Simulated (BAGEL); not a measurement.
# CH3BrOSi (SMILES CO[Si]Br) at HF/STO-3G (density fitting with qzvpp-jkfit)

Aim: the vertical singlet–triplet gap of CH3BrOSi at HF/STO-3G (density fitting with qzvpp-jkfit), from 2 runs. 

Program for the calculation: BAGEL 1.2.2.

38 further runs of the same task are left out: 6 that didn't finish, 32 set aside as unsound or not needed.

## (1) The system as given

CH3BrOSi: 7 atoms, total charge 0, spin state singlet. SMILES: `CO[Si]Br`. The shape is that of a PBE0-D4/def2-TZVP optimisation. This is one conformer, not always the lowest.

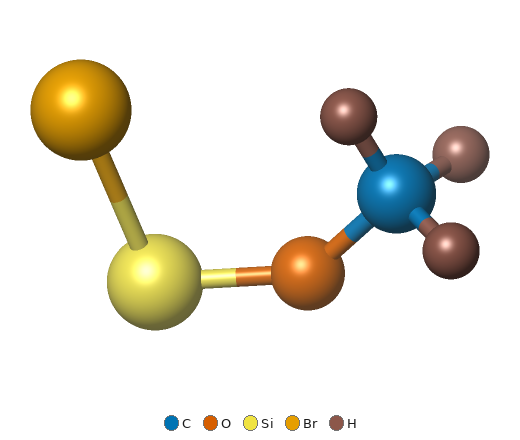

Viewed from a chosen angle; carbon blue, oxygen orange, silicon yellow, bromine amber, hydrogen brown.

## (2) A single-point energy at HF/STO-3G (density fitting with qzvpp-jkfit)

input.json

```json
{ "bagel" : [

{
  "title" : "molecule",
  "basis" : "sto-3g",
  "df_basis" : "qzvpp-jkfit",
  "angstrom" : true,
  "geometry" : [
    { "atom" : "C", "xyz" : [   -0.028500,    0.839700,   -0.188700 ] },
    { "atom" : "O", "xyz" : [    0.687800,   -0.287000,   -0.649700 ] },
    { "atom" : "Si", "xyz" : [    0.777700,   -1.873600,   -0.330500 ] },
    { "atom" : "Br", "xyz" : [   -0.753900,   -2.160200,    1.357700 ] },
    { "atom" : "H", "xyz" : [    0.683600,    1.585500,    0.168600 ] },
    { "atom" : "H", "xyz" : [   -0.594400,    1.260500,   -1.021500 ] },
    { "atom" : "H", "xyz" : [   -0.711200,    0.567100,    0.618500 ] }
  ]
},
{ "title" : "hf", "charge" : 0 },
{ "title" : "print", "file" : "orbitals.molden", "orbitals" : true }

]}
```

Run with:

```bash
$ BAGEL_NUM_THREADS=1 BAGEL input.json > input.out
```

The program printed:

```text
* using 1 threads per process

  ===============================================================
  ===============================================================

  *** Geometry ***

  { "atom" : "C", "xyz" : [     -0.053857,      1.586803,     -0.356591 ] },
  { "atom" : "O", "xyz" : [      1.299754,     -0.542351,     -1.227755 ] },
  { "atom" : "Si", "xyz" : [      1.469640,     -3.540591,     -0.624554 ] },
  { "atom" : "Br", "xyz" : [     -1.424665,     -4.082186,      2.565681 ] },
  { "atom" : "H", "xyz" : [      1.291817,      2.996161,      0.318608 ] },
  { "atom" : "H", "xyz" : [     -1.123253,      2.382000,     -1.930355 ] },
  { "atom" : "H", "xyz" : [     -1.343973,      1.071664,      1.168796 ] },

  Number of auxiliary basis functions:      600

  Since a DF basis is specified, we compute 2- and 3-index integrals:
    o Being stored without compression. Storage requirement is 0.008 GB

  Number of basis functions:       40
  Number of electrons      :       66

    * METHOD: MOLECULE                             0.26

  *** RHF ***

  === Nuclear Repulsion ===
   300.9956062340

      * DIIS with orbital gradients will be used.

  === RHF iteration (sto-3g) ===
      0      -2943.23293772          0.01073122           0.06
      1      -2943.29754539          0.00419235           0.05
      2      -2943.30536466          0.00083410           0.05
      3      -2943.30585622          0.00019199           0.06
      4      -2943.30590097          0.00004806           0.05
      5      -2943.30590374          0.00001301           0.05
      6      -2943.30590396          0.00000312           0.05
      7      -2943.30590397          0.00000105           0.05
      8      -2943.30590397          0.00000026           0.05
      9      -2943.30590397          0.00000010           0.05
     10      -2943.30590397          0.00000003           0.05
     11      -2943.30590397          0.00000001           0.05
    * SCF iteration converged.

    * Permanent dipole moment:
           (   -0.510616,    -0.494055,     0.666401) a.u.

    * METHOD: HF                                   0.80

    * METHOD: PRINT                                0.00

  ===============================================================
```

It took 1.2 s on 1 thread of Arm Neoverse V2, shared host.

## (3) The triplet, same level

job.json

```json
{ "bagel": [

{
  "title": "molecule",
  "basis": "sto-3g",
  "df_basis": "qzvpp-jkfit",
  "angstrom": "true",
  "geometry": [
    { "atom": "C", "xyz": [      -0.028500,       0.839700,      -0.188700 ] },
    { "atom": "O", "xyz": [       0.687800,      -0.287000,      -0.649700 ] },
    { "atom": "Si", "xyz": [       0.777700,      -1.873600,      -0.330500 ] },
    { "atom": "Br", "xyz": [      -0.753900,      -2.160200,       1.357700 ] },
    { "atom": "H", "xyz": [       0.683600,       1.585500,       0.168600 ] },
    { "atom": "H", "xyz": [      -0.594400,       1.260500,      -1.021500 ] },
    { "atom": "H", "xyz": [      -0.711200,       0.567100,       0.618500 ] }
  ]
},

{
  "title": "uhf",
  "charge": 0,
  "nopen": 2
},

{
  "title": "print",
  "file": "orbitals.molden",
  "orbitals": "true"
}

]}
```

Run with:

```bash
$ BAGEL_NUM_THREADS=1 BAGEL job.json > job.out
```

The program printed:

```text
* using 1 threads per process

  ===============================================================
  ===============================================================

  *** Geometry ***

  { "atom" : "C", "xyz" : [     -0.053857,      1.586803,     -0.356591 ] },
  { "atom" : "O", "xyz" : [      1.299754,     -0.542351,     -1.227755 ] },
  { "atom" : "Si", "xyz" : [      1.469640,     -3.540591,     -0.624554 ] },
  { "atom" : "Br", "xyz" : [     -1.424665,     -4.082186,      2.565681 ] },
  { "atom" : "H", "xyz" : [      1.291817,      2.996161,      0.318608 ] },
  { "atom" : "H", "xyz" : [     -1.123253,      2.382000,     -1.930355 ] },
  { "atom" : "H", "xyz" : [     -1.343973,      1.071664,      1.168796 ] },

  Number of auxiliary basis functions:      600

  Since a DF basis is specified, we compute 2- and 3-index integrals:
    o Being stored without compression. Storage requirement is 0.008 GB

  Number of basis functions:       40
  Number of electrons      :       66

    * METHOD: MOLECULE                             0.25

  *** Open-shell HF ***

  === Nuclear Repulsion ===
   300.9956062340

      * DIIS with orbital gradients will be used.

  === UHF iteration (sto-3g) ===
      0      -2943.13430629          0.01937632           0.11
      1      -2943.19335167          0.00521865           0.11
      2      -2943.19917353          0.00200987           0.11
      3      -2943.20010833          0.00072010           0.11
      4      -2943.20053837          0.00017671           0.11
      5      -2943.20060084          0.00004883           0.11
      6      -2943.20060997          0.00002247           0.11
      7      -2943.20061242          0.00000788           0.11
      8      -2943.20061267          0.00000250           0.11
      9      -2943.20061269          0.00000081           0.11
     10      -2943.20061270          0.00000037           0.11
     11      -2943.20061270          0.00000013           0.11
     12      -2943.20061270          0.00000004           0.11
     13      -2943.20061270          0.00000002           0.11
     14      -2943.20061270          0.00000001           0.11
    * SCF iteration converged.

    * S^2 (UHF) is 2.0046

    * Permanent dipole moment:
           (   -0.678866,     0.227814,     0.655136) a.u.

    * METHOD: UHF                                  1.77

    * METHOD: PRINT                                0.00

  ===============================================================
```

Run time: 2.2 s. Hardware: 1 thread of Arm Neoverse V2, shared host.

## (4) Outcome

Level: HF/STO-3G (density fitting with qzvpp-jkfit).

| quantity | value |
| --- | --- |
| singlet: total energy | -2943.30590 Eh |
| singlet: dipole moment | 2.48 D |
| singlet: HOMO energy | -6.68 eV |
| singlet: LUMO energy | 5.85 eV |
| singlet: HOMO–LUMO gap | 12.54 eV |
| triplet: total energy | -2943.20061 Eh |
| triplet: dipole moment | 2.47 D |
| triplet: ⟨S²⟩ | 2.005 |
| vertical energy of the triplet above the singlet | 2.865 eV |

In words: At this shape the triplet lies 2.87 eV (66 kcal/mol) above the singlet. In a minimal basis such a difference can be off by several eV, whatever the method.
